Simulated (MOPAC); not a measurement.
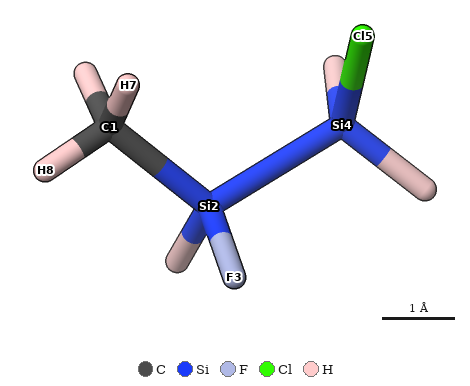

The input geometry (stick view, seen at a tilt; atoms are numbered from 1 in the order of the input). Bond lengths as drawn: Cl–Si 2.04 Å, C–H 1.11 Å, C–Si 1.85 Å, F–Si 1.58 Å, H–Si 1.47 Å and Si–Si 2.20 Å.

CH₆ClFSi₂: frequency calculation (part 1 of 3)

- system: CH₆ClFSi₂
- method: PM7, closed shell, dispersion built in (MOPAC 23.2.5)

The geometry was optimised with PM7.

The input (input.mop):
```
PM7 FORCE THERMO CHARGE=0 AUX(PRECISION=9) THREADS=1
frequencies of CH6ClFSi2

C     -1.051608 1    -0.285360 1     1.279326 1
Si     0.541895 1    -0.525636 1     0.361881 1
F      1.705763 1     0.117219 1     1.208794 1
Si     0.554684 1     0.520117 1    -1.570645 1
Cl    -0.106946 1     2.412542 1    -1.210526 1
H     -1.940975 1    -0.708221 1     0.774410 1
H     -1.273755 1     0.787214 1     1.469385 1
H     -0.999243 1    -0.768597 1     2.278136 1
H      0.786265 1    -1.967678 1     0.206825 1
H      1.902797 1     0.566472 1    -2.147114 1
H     -0.322610 1    -0.117736 1    -2.557295 1
```

Run on 1 thread of Intel Xeon @ 2.90GHz (Ice Lake), 64 GiB of memory available, shared host.

Launched with:
```bash
mopac input.mop
```

Log:
```
MOPAC v23.2.5
PM7 CALCULATION RESULTS

 *  PM7        - The PM7 Hamiltonian to be used
 *
 *
 *
 *                 CHARGE ON SYSTEM = 0
 *
 *
 *
 *  FORCE      - FORCE CALCULATION SPECIFIED
 *  THREADS=1  - MULTI-THREADING NOT USED
 *  AUX        - OUTPUT AUXILIARY INFORMATION
 *  THERMO     - THERMODYNAMIC QUANTITIES TO BE CALCULATED
PM7 FORCE THERMO CHARGE=0 AUX(PRECISION=9) THREADS=1
 frequencies of CH6ClFSi2

   ATOM   CHEMICAL          X               Y               Z
  NUMBER   SYMBOL      (ANGSTROMS)     (ANGSTROMS)     (ANGSTROMS)

     1       C         -1.05160800  *  -0.28536000  *   1.27932600  *
     2      Si          0.54189500  *  -0.52563600  *   0.36188100  *
     3       F          1.70576300  *   0.11721900  *   1.20879400  *
     4      Si          0.55468400  *   0.52011700  *  -1.57064500  *
     5      Cl         -0.10694600  *   2.41254200  *  -1.21052600  *
     6       H         -1.94097500  *  -0.70822100  *   0.77441000  *
     7       H         -1.27375500  *   0.78721400  *   1.46938500  *
     8       H         -0.99924300  *  -0.76859700  *   2.27813600  *
     9       H          0.78626500  *  -1.96767800  *   0.20682500  *
    10       H          1.90279700  *   0.56647200  *  -2.14711400  *
    11       H         -0.32261000  *  -0.11773600  *  -2.55729500  *

          CARTESIAN COORDINATES

    NO.       ATOM           X           Y           Z

     1         C         -1.0516     -0.2854      1.2793
     2        Si          0.5419     -0.5256      0.3619
     3         F          1.7058      0.1172      1.2088
     4        Si          0.5547      0.5201     -1.5706
     5        Cl         -0.1069      2.4125     -1.2105
     6         H         -1.9410     -0.7082      0.7744
     7         H         -1.2738      0.7872      1.4694
     8         H         -0.9992     -0.7686      2.2781
     9         H          0.7863     -1.9677      0.2068
    10         H          1.9028      0.5665     -2.1471
    11         H         -0.3226     -0.1177     -2.5573

           Empirical Formula: C H6 Si2 F Cl  =    11 atoms

      MOLECULAR POINT GROUP   :   C1

      RHF CALCULATION, NO. OF DOUBLY OCCUPIED LEVELS = 16

          HEAT OF FORMATION =    -144.623648 KCALS/MOLE

          CARTESIAN COORDINATE DERIVATIVES

   NUMBER  ATOM         X            Y            Z

     1       C     -0.010387    -0.000706    -0.003772
     2      Si     -0.016180    -0.034687    -0.006087
     3       F      0.016573     0.032588     0.000155
     4      Si      0.003912    -0.013899     0.005561
     5      Cl     -0.001829    -0.004008     0.000575
     6       H      0.004041     0.017542    -0.001436
     7       H     -0.011432     0.001587     0.000586
     8       H      0.006699    -0.011546     0.004781
     9       H     -0.001447    -0.002509     0.001948
    10       H     -0.001393    -0.004741    -0.004521
    11       H      0.011443     0.020379     0.002211

 DIPOLE           X         Y         Z       TOTAL
 POINT-CHG.     0.244    -4.013     2.188     4.577
 HYBRID        -0.720     1.572    -0.426     1.781
 SUM           -0.476    -2.440     1.762     3.047

          GRADIENT NORM =   0.06700

          MOLECULAR WEIGHT =  128.68

          ROTATIONAL CONSTANTS IN CM(-1)

          A =    0.11737034   B =    0.04770261   C =    0.04452549

           PRINCIPAL MOMENTS OF INERTIA IN UNITS OF 10**(-40)*GRAM-CM**2

          A =      238.4994   B =      586.8181   C =      628.6905

          ORIENTATION OF MOLECULE IN FORCE CALCULATION

    NO.       ATOM         X         Y         Z

     1          C      -1.8652    0.0283    1.3508
     2         Si      -0.0108    0.0283    1.3508
     3          F       0.4870    1.5241    1.3508
     4         Si       0.8208   -0.8833   -0.4674
     5         Cl      -0.1711   -0.0507   -2.0395
     6          H      -2.3248   -0.9783    1.3581
     7          H      -2.2891    0.5652    0.4745
     8          H      -2.2517    0.5556    2.2489
     9          H       0.4628   -0.6467    2.5687
    10          H       2.2585   -0.6192   -0.5910
    11          H       0.6377   -2.3377   -0.4975

    FIRST DERIVATIVES WILL BE USED IN THE CALCULATION OF SECOND DERIVATIVES

          ESTIMATED TIME TO COMPLETE CALCULATION =        0.52 SECONDS

    FOR POINT-GROUP C1   THERE ARE   1 UNIQUE SYMMETRY FUNCTIONS.

 STEP:   1 TIME =     0.01 SECS, INTEGRAL =      0.01 TIME LEFT: 172799.98
 STEP:   2 TIME =     0.01 SECS, INTEGRAL =      0.02 TIME LEFT: 172799.97
 STEP:   3 TIME =     0.01 SECS, INTEGRAL =      0.04 TIME LEFT: 172799.96
 STEP:   4 TIME =     0.01 SECS, INTEGRAL =      0.05 TIME LEFT: 172799.95
 STEP:   5 TIME =     0.01 SECS, INTEGRAL =      0.06 TIME LEFT: 172799.93
 STEP:   6 TIME =     0.01 SECS, INTEGRAL =      0.07 TIME LEFT: 172799.92
 STEP:   7 TIME =     0.01 SECS, INTEGRAL =      0.08 TIME LEFT: 172799.91
 STEP:   8 TIME =     0.01 SECS, INTEGRAL =      0.09 TIME LEFT: 172799.90
 STEP:   9 TIME =     0.01 SECS, INTEGRAL =      0.11 TIME LEFT: 172799.89
 STEP:  10 TIME =     0.01 SECS, INTEGRAL =      0.12 TIME LEFT: 172799.88
 STEP:  11 TIME =     0.01 SECS, INTEGRAL =      0.13 TIME LEFT: 172799.86
 STEP:  12 TIME =     0.01 SECS, INTEGRAL =      0.14 TIME LEFT: 172799.85
 STEP:  13 TIME =     0.01 SECS, INTEGRAL =      0.15 TIME LEFT: 172799.84
 STEP:  14 TIME =     0.01 SECS, INTEGRAL =      0.16 TIME LEFT: 172799.83
 STEP:  15 TIME =     0.01 SECS, INTEGRAL =      0.18 TIME LEFT: 172799.82
 STEP:  16 TIME =     0.01 SECS, INTEGRAL =      0.18 TIME LEFT: 172799.81
 STEP:  17 TIME =     0.01 SECS, INTEGRAL =      0.20 TIME LEFT: 172799.80
 STEP:  18 TIME =     0.01 SECS, INTEGRAL =      0.21 TIME LEFT: 172799.79
 STEP:  19 TIME =     0.01 SECS, INTEGRAL =      0.22 TIME LEFT: 172799.77
 STEP:  20 TIME =     0.01 SECS, INTEGRAL =      0.23 TIME LEFT: 172799.77
 STEP:  21 TIME =     0.01 SECS, INTEGRAL =      0.23 TIME LEFT: 172799.76
 STEP:  22 TIME =     0.01 SECS, INTEGRAL =      0.25 TIME LEFT: 172799.75
 STEP:  23 TIME =     0.01 SECS, INTEGRAL =      0.26 TIME LEFT: 172799.73
 STEP:  24 TIME =     0.01 SECS, INTEGRAL =      0.27 TIME LEFT: 172799.72
 STEP:  25 TIME =     0.01 SECS, INTEGRAL =      0.28 TIME LEFT: 172799.71
 STEP:  26 TIME =     0.01 SECS, INTEGRAL =      0.29 TIME LEFT: 172799.70
 STEP:  27 TIME =     0.01 SECS, INTEGRAL =      0.30 TIME LEFT: 172799.69
 STEP:  28 TIME =     0.01 SECS, INTEGRAL =      0.31 TIME LEFT: 172799.68
 STEP:  29 TIME =     0.01 SECS, INTEGRAL =      0.32 TIME LEFT: 172799.67
 STEP:  30 TIME =     0.01 SECS, INTEGRAL =      0.33 TIME LEFT: 172799.66
 STEP:  31 TIME =     0.01 SECS, INTEGRAL =      0.34 TIME LEFT: 172799.65
 STEP:  32 TIME =     0.01 SECS, INTEGRAL =      0.36 TIME LEFT: 172799.64
 STEP:  33 TIME =     0.01 SECS, INTEGRAL =      0.36 TIME LEFT: 172799.63

(To convert to Hartree/Bohr^2, multiply by (10^(-21) x N x a0^2)/(4.184 x 627.51) =  0.0642)

           FORCE MATRIX IN MILLIDYNES/ANGSTROM

                  C  1      Si  2       F  3      Si  4      Cl  5       H  6
 ------------------------------------------------------------------------------
     C    1   9.522789
    Si    2   1.947473   8.878946
     F    3   0.356578   5.155175   5.650484
    Si    4   0.160137   1.276321   0.238612   6.795760
    Cl    5   0.040347   0.238923   0.035359   2.706375   3.172748
     H    6   3.405967   0.464758   0.037875   0.039346   0.007578   4.065754
     H    7   3.379865   0.493270   0.026888   0.051170   0.016640   0.457526
     H    8   3.382150   0.528380   0.028652   0.017320   0.006327   0.461078
     H    9   0.230552   2.787039   0.310250   0.164378   0.020205   0.009343
     H   10   0.022207   0.170791   0.022841   2.795006   0.221384   0.002616
     H   11   0.014539   0.165683   0.027700   2.806351   0.226938   0.002729

                  H  7       H  8       H  9       H 10       H 11
 ------------------------------------------------------------------
     H    7   4.032728
     H    8   0.453904   4.038327
     H    9   0.024935   0.014347   3.047113
     H   10   0.002813   0.004178   0.009167   3.007819
     H   11   0.002325   0.001784   0.007740   0.180282   3.020704

          HEAT OF FORMATION =    -144.623648 KCALS/MOLE

          ZERO POINT ENERGY      40.255 KCAL/MOL

           NORMAL COORDINATE ANALYSIS (Total motion = 1 Angstrom)

   Root No.       1         2         3         4         5         6         7         8

                 1 A       2 A       3 A       4 A       5 A       6 A       7 A       8 A

                  29.9      93.8     149.4     159.2     233.3     276.5     429.0     461.8

           1   -0.0049    0.0036   -0.0098    0.0299   -0.0117    0.0515   -0.0463    0.0165
           2    0.0445   -0.0075    0.0096   -0.0396   -0.0792    0.0540   -0.0010   -0.0021
           3   -0.0700   -0.1188    0.0122   -0.0587   -0.0398   -0.0428    0.0142   -0.0059
           4   -0.0051    0.0051   -0.0103    0.0322   -0.0095    0.0488   -0.0309    0.0095
           5   -0.0036   -0.0090   -0.0100    0.0272    0.0133   -0.0519    0.0339    0.0075
           6   -0.0006   -0.0175    0.0005   -0.0007    0.0435    0.0785    0.0972   -0.0076
           7    0.0340    0.0076    0.0092   -0.0136    0.0882   -0.0750    0.0175   -0.0000
           8   -0.0165   -0.0093   -0.0161    0.0409   -0.0186   -0.0107    0.0244    0.0137
           9    0.0840   -0.0768   -0.0042    0.0657   -0.0416   -0.0391   -0.0005    0.0085
          10    0.0330    0.0388    0.0087   -0.0291   -0.0413   -0.0238    0.0597   -0.0390
          11    0.0415   -0.0278    0.0125   -0.0293    0.0430    0.0224   -0.0676   -0.0354
          12   -0.0073    0.0144   -0.0017   -0.0043    0.0310    0.0051   -0.0666    0.0043
          13   -0.0404   -0.0411   -0.0004   -0.0040    0.0014   -0.0017   -0.0140    0.0080
          14   -0.0437    0.0369    0.0010    0.0019   -0.0021    0.0005    0.0140    0.0071
          15   -0.0069    0.0961   -0.0025   -0.0050   -0.0225   -0.0268   -0.0253    0.0011
          16   -0.0313    0.0016   -0.0090    0.0695    0.0624   -0.0398   -0.0031    0.0215
          17    0.0559   -0.0065    0.0113   -0.0572   -0.1160    0.0979   -0.0211   -0.0050
          18   -0.1292   -0.1153    0.2884    0.0440   -0.0722   -0.0639   -0.0230   -0.0060
          19    0.0417    0.0521   -0.0315    0.0270   -0.0108    0.1677   -0.0013    0.0155
          20    0.0910   -0.0319   -0.2188   -0.1523   -0.1042    0.0818   -0.0177   -0.0038
          21   -0.0643   -0.1579   -0.1156   -0.1260   -0.0554   -0.0862   -0.0173   -0.0074
          22   -0.0254   -0.0466    0.0126   -0.0135   -0.1018    0.0247   -0.1365    0.0087
          23    0.0174    0.0197    0.2490    0.0456   -0.1198    0.1074   -0.0215   -0.0040
          24   -0.0630   -0.1568   -0.1170   -0.1270   -0.0568   -0.0851   -0.0168   -0.0079
          25   -0.0666   -0.0506   -0.0172    0.0242   -0.0390    0.0498   -0.0738    0.0319
          26   -0.0671    0.0477   -0.0103    0.0118    0.0499    0.0271    0.1195    0.0071
          27   -0.0118    0.0337    0.0031   -0.0056    0.0736    0.1136    0.1528   -0.0156
          28    0.0137    0.0319    0.0035   -0.0135   -0.0400   -0.0249    0.0395   -0.0918
          29    0.1392   -0.0114    0.0480   -0.1388    0.0510    0.0283    0.0002    0.3734
          30   -0.0235   -0.0167    0.0099   -0.0454    0.0488   -0.0057   -0.0905    0.1366
          31    0.1314    0.0471    0.0437   -0.1388   -0.0268   -0.0163    0.0888    0.3601
          32    0.0288   -0.0270    0.0085   -0.0170    0.0403    0.0209   -0.0622   -0.0728
          33    0.0061   -0.0192   -0.0155    0.0374    0.0371   -0.0121   -0.1285   -0.1345

   Root No.       9        10        11        12        13        14        15        16

                 9 A      10 A      11 A      12 A      13 A      14 A      15 A      16 A

                 569.8     647.6     692.3     717.8     744.2     764.9     836.0     840.0

           1    0.0285    0.0127   -0.0084    0.1463   -0.0280    0.0172    0.0067   -0.0079
           2   -0.0031    0.0008   -0.0002    0.0036    0.0008   -0.0085   -0.0042    0.0565
           3    0.0031    0.0002    0.0037   -0.0014   -0.0015    0.0019   -0.0006    0.0106
           4    0.0039   -0.0030   -0.0136   -0.0661    0.0222   -0.0237   -0.0067    0.0160
           5   -0.0062    0.0030    0.0063    0.0194   -0.0061   -0.0117   -0.0016    0.0147
           6   -0.0357    0.0013    0.0132    0.0084   -0.0007   -0.0182    0.0027   -0.0060
           7   -0.0058    0.0002    0.0039   -0.0094   -0.0009    0.0079    0.0027   -0.0198
           8   -0.0109    0.0055   -0.0003   -0.0239    0.0032   -0.0137    0.0076   -0.0486
           9    0.0054    0.0008   -0.0065   -0.0039    0.0002    0.0213   -0.0009    0.0026
          10    0.0914    0.0080    0.0065    0.0014   -0.0002   -0.0008   -0.0147   -0.0014
          11   -0.0751    0.0074   -0.0059   -0.0030   -0.0016    0.0037    0.0135    0.0015
          12    0.1872   -0.0028   -0.0021   -0.0163   -0.0263   -0.0052    0.0046    0.0024
          13   -0.0855   -0.0084   -0.0030   -0.0000   -0.0052   -0.0002   -0.0016   -0.0001
          14    0.0723   -0.0082    0.0038    0.0013    0.0050   -0.0001    0.0015    0.0002
          15   -0.1342    0.0007   -0.0020    0.0021   -0.0007    0.0008   -0.0023   -0.0003
          16    0.0047    0.0225   -0.0309    0.1725   -0.0130   -0.0745   -0.0187    0.3184
          17    0.0071   -0.0054    0.0105   -0.0245   -0.0029    0.0350    0.0078   -0.1099
          18    0.0160   -0.0078   -0.0376    0.0079    0.0112   -0.0148   -0.0000   -0.0223
          19   -0.0021    0.0202    0.0906    0.0877   -0.0511    0.0790    0.0179   -0.1070
          20    0.0100   -0.0049    0.0008   -0.0093   -0.0012    0.0263    0.0047   -0.0657
          21    0.0231   -0.0090   -0.0526    0.0042    0.0161   -0.0172   -0.0026   -0.0062
          22    0.0826   -0.0106   -0.1025    0.1101    0.0053    0.0168    0.0142   -0.2347
          23    0.0003   -0.0030    0.0150   -0.0138   -0.0046    0.0253    0.0060   -0.0737
          24    0.0290   -0.0080   -0.0511    0.0113    0.0131   -0.0141   -0.0012   -0.0301
          25   -0.0797    0.0287    0.3642   -0.1303   -0.1162    0.3009    0.0114    0.0499
          26    0.0359   -0.0270   -0.1718   -0.0592    0.0245    0.5184   -0.0306    0.0670
          27    0.0313   -0.0277   -0.2314   -0.0087    0.0664    0.1573   -0.0200    0.0119
          28    0.0748    0.0653    0.0076    0.0026    0.0382    0.0084    0.0691    0.0042
          29   -0.0243   -0.1065    0.0132    0.0128   -0.0282   -0.0198   -0.4207   -0.0309
          30    0.1372    0.4284    0.0691    0.0664    0.3369    0.0474   -0.0311   -0.0096
          31    0.0410   -0.1277    0.0001   -0.0043    0.0563    0.0047    0.4275    0.0341
          32   -0.0637    0.0316   -0.0070   -0.0042   -0.0178    0.0008   -0.0485   -0.0031
          33    0.1217   -0.3769    0.1437    0.1536    0.3448    0.0406   -0.0458   -0.0078

   Root No.      17        18        19        20        21        22        23        24

                17 A      18 A      19 A      20 A      21 A      22 A      23 A      24 A

                 887.7     927.4    1268.8    1271.4    1314.1    2273.5    2286.5    2288.4

           1    0.0068    0.0159   -0.0064   -0.0036   -0.0624    0.0001   -0.0003   -0.0008
           2   -0.0100    0.0471   -0.0101   -0.0462    0.0029    0.0001    0.0001    0.0000
           3    0.0607   -0.0079   -0.0457    0.0088    0.0038    0.0000    0.0000   -0.0001
           4    0.0015   -0.0336   -0.0002   -0.0001   -0.0036   -0.0005   -0.0006   -0.0085
           5   -0.0084   -0.0971    0.0003    0.0015   -0.0003   -0.0002    0.0009    0.0125
           6   -0.0205   -0.0011    0.0007   -0.0000    0.0003    0.0001   -0.0033   -0.0216
           7    0.0036    0.0367    0.0002    0.0002    0.0008   -0.0000    0.0000   -0.0002
           8    0.0147    0.1235   -0.0002   -0.0008    0.0007   -0.0000    0.0003    0.0007
           9    0.0015    0.0007   -0.0001   -0.0000    0.0001   -0.0000   -0.0001   -0.0008
          10   -0.0016    0.0009    0.0003    0.0002   -0.0004   -0.0208    0.0096   -0.0018
          11    0.0017   -0.0003    0.0000   -0.0001    0.0001   -0.0171   -0.0149    0.0031
          12    0.0009    0.0027    0.0002    0.0000    0.0001    0.0013   -0.0013   -0.0007
          13    0.0004   -0.0003   -0.0001   -0.0000    0.0000   -0.0002    0.0002    0.0000
          14   -0.0002    0.0007   -0.0000   -0.0000    0.0000   -0.0002   -0.0002    0.0000
          15    0.0005   -0.0007   -0.0001   -0.0000   -0.0000    0.0000    0.0001    0.0001
          16   -0.0382    0.2845    0.0470    0.1333    0.2639    0.0000   -0.0004    0.0010
          17    0.0119   -0.0991   -0.0247   -0.0843   -0.1346   -0.0008   -0.0009    0.0014
          18   -0.0671    0.0022    0.4285   -0.0953   -0.0317   -0.0002    0.0001    0.0007
          19    0.3240   -0.1660    0.1329   -0.0742    0.2788    0.0002   -0.0005   -0.0002
          20    0.0093   -0.0501    0.2837    0.2627    0.0318   -0.0000    0.0007    0.0032
          21   -0.1058    0.0298    0.0882    0.2133   -0.1318   -0.0003   -0.0010   -0.0052
          22   -0.2819   -0.1029   -0.1131   -0.0197    0.2875   -0.0000    0.0000    0.0006
          23    0.0145   -0.0586   -0.1458    0.3508    0.0549    0.0001    0.0001   -0.0016
          24   -0.0988   -0.0011    0.0139   -0.2216    0.1087    0.0000    0.0002   -0.0017
          25   -0.1558    0.0552    0.0058   -0.0024    0.0082    0.0009    0.0310    0.2465
          26   -0.0041   -0.0042    0.0009   -0.0016    0.0054   -0.0016   -0.0456   -0.3634
          27    0.0422    0.0131   -0.0029   -0.0000   -0.0028    0.0024    0.0830    0.6489
          28   -0.0020   -0.0033    0.0004    0.0003   -0.0005    0.5598   -0.3530    0.0678
          29    0.0028    0.0139   -0.0001   -0.0002   -0.0006    0.0942   -0.0731    0.0144
          30   -0.0055   -0.0145    0.0002    0.0003   -0.0014   -0.0511    0.0315   -0.0053
          31   -0.0042   -0.0263   -0.0010   -0.0003    0.0002    0.0391    0.0694   -0.0143
          32    0.0010   -0.0006    0.0004   -0.0001   -0.0002    0.3958    0.5091   -0.1034
          33    0.0105    0.0320   -0.0016   -0.0008   -0.0001    0.0107    0.0118   -0.0017

   Root No.      25        26        27

                25 A      26 A      27 A

                2625.1    2634.0    2736.5
```

Time and hardware: the MOPAC run behind this (11 atoms in its input) needed 0.42 s of wall time on one thread of Intel Xeon Platinum 8375C (Ice Lake). The machine was shared, so the time is rough.
